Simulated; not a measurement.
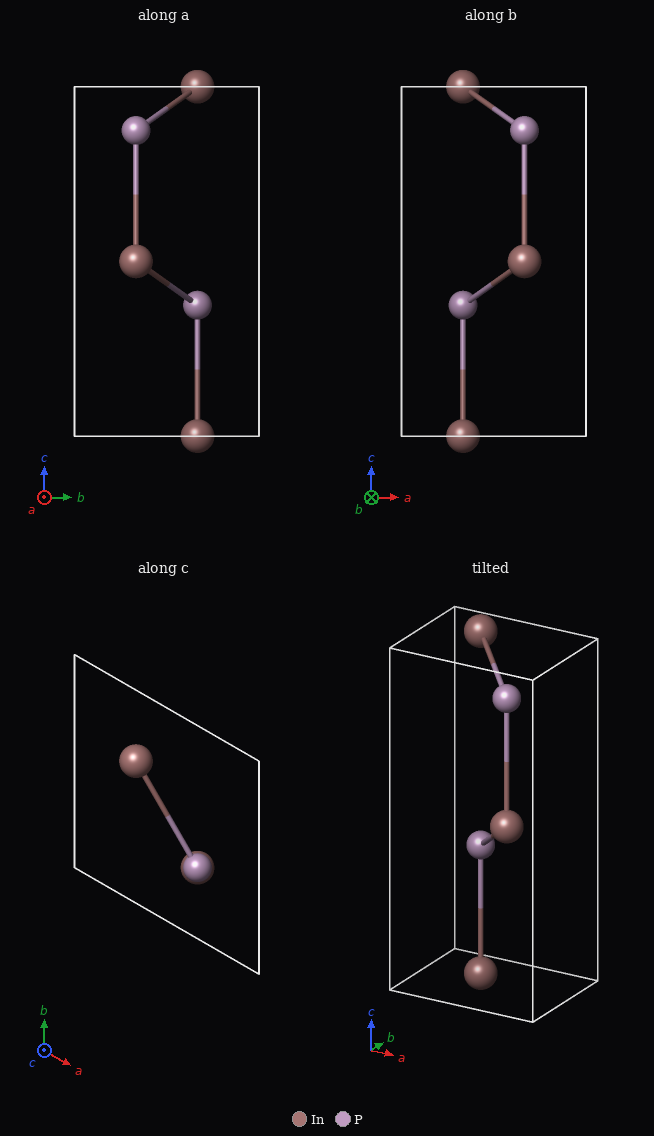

The image is a ball-and-stick drawing of a crystal, viewed along the a axis, along the b axis, along the c axis and slightly off an axis. The conventional unit cell is drawn as a box.

Lattice parameters: a = 4.1501 Å, b = 4.1501 Å, c = 6.8056 Å, α = 90.000°, β = 90.000°, γ = 120.000°.

Express the structure as a CIF with its space group and independent sites.

```cif
data_structure
_symmetry_space_group_name_H-M 'P 63 m c'
_symmetry_Int_Tables_number 186
_cell_length_a 4.1501
_cell_length_b 4.1501
_cell_length_c 6.8056
_cell_angle_alpha 90.000
_cell_angle_beta 90.000
_cell_angle_gamma 120.000
_cell_volume 101.51
loop_
_atom_site_label
_atom_site_type_symbol
_atom_site_symmetry_multiplicity
_atom_site_Wyckoff_symbol
_atom_site_fract_x
_atom_site_fract_y
_atom_site_fract_z
_atom_site_occupancy
In1 In 2 b 0.3333 0.6667 0.0001 1
P1 P 2 b 0.3333 0.6667 0.3749 1
```

The initial geometry was a structure type filled with these elements by a generator (whether the compound takes this form wasn't checked). Earlier steps of the study may have refined or changed the cell and positions. The program was used for an electronic-structure calculation on it.

Cost: the PBEsol phonon run behind this took 2.7 min (wall time) on 2 threads of Arm Neoverse V1, with a peak memory of 1.6 GiB. Command: `dft run input.yaml --threads 2 --pin off --max-ram 2211MiB --backend cpu --events-out ev --progress --plain --runs-dir out`. The host was shared, and the program was a development build.
